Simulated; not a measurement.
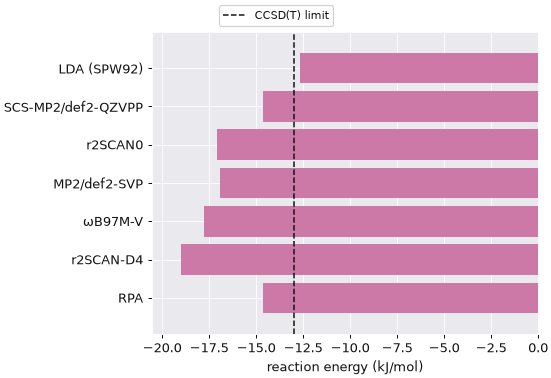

Electronic reaction energy of CH₃FGeO₂ ([OH][Ge]1([F])[CH2][O]1) + HF (F) → CH₂F₂GeO ([F][Ge]1([F])[CH2][O]1) + H₂O (O) (SMILES in brackets) at several levels (functionals in def2-TZVPP unless a basis is named), isolated molecules at PBE0-D4 triple-zeta geometries, minima by their frequencies, no zero-point or thermal terms. The line is frozen-core CCSD(T) at the basis limit (MP2 extrapolated from triple and quadruple zeta, plus CCSD(T) less MP2 in a smaller set). RPA holds a correlation term that converges slowly with the basis, so part of the distance to the limit is basis error. No dispersion term is added to r2SCAN0. The distance of SCS-MP2/def2-QZVPP and MP2/def2-SVP to the limit includes basis error.

What do zero-point energy and temperature add?

Zero-point change 1.8 kJ/mol; at 298.15 K and 1 bar the CCSD(T) limit plus thermal terms gives an enthalpy of reaction of −11.6 and a free energy of −13.1 kJ/mol (harmonic PBE0-D4 modes, ideal gas).

Which level comes closest to the line (CCSD(T) limit), and which misses most?

Closest LDA (SPW92) (−12.7 kJ/mol), against −13.0 kJ/mol; farthest r2SCAN-D4 (−19.0 kJ/mol).

Known limits of this run: no scalar relativity up to krypton; outer-core shells are correlated without core-valence functions, which makes the correlated values less sure.
